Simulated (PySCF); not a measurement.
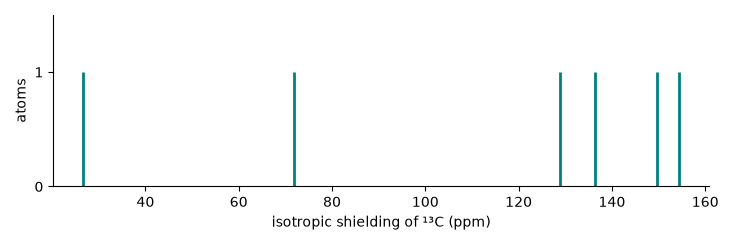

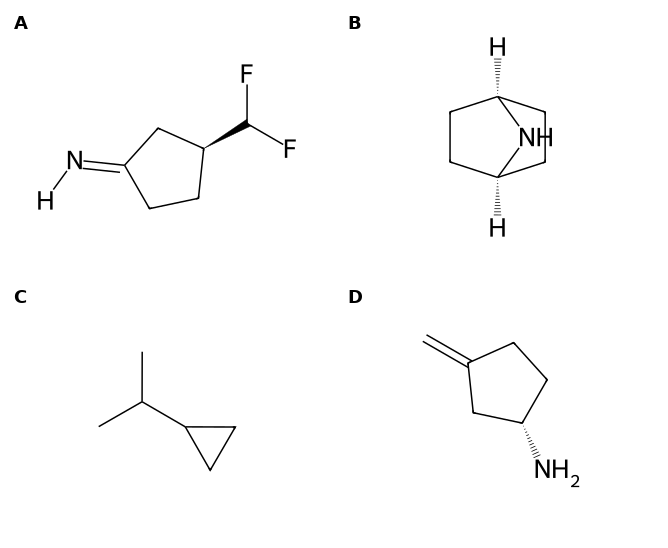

The sticks are computed shieldings of one of the molecules, for one fixed geometry (GFN2-xTB) with near-equal lines merged to their mean. Low shielding means a high chemical shift. Method: GIAO PBE0/pcSseg-1 NMR shielding, non-relativistic, gas phase (PySCF 2.14.0).

**Which molecule gives this pattern?**

D, `C=C1CC[C@H](N)C1`. Its 6 C atoms give lines at 26.6, 71.8, 129.0, 136.4, 149.8, 154.4 ppm.

Timing: 4 timed runs behind this (PBE0/pcSseg-1 NMR shielding; inputs of 18 atoms) took 17 to 34 s of wall time each, on one thread (processor not recorded).
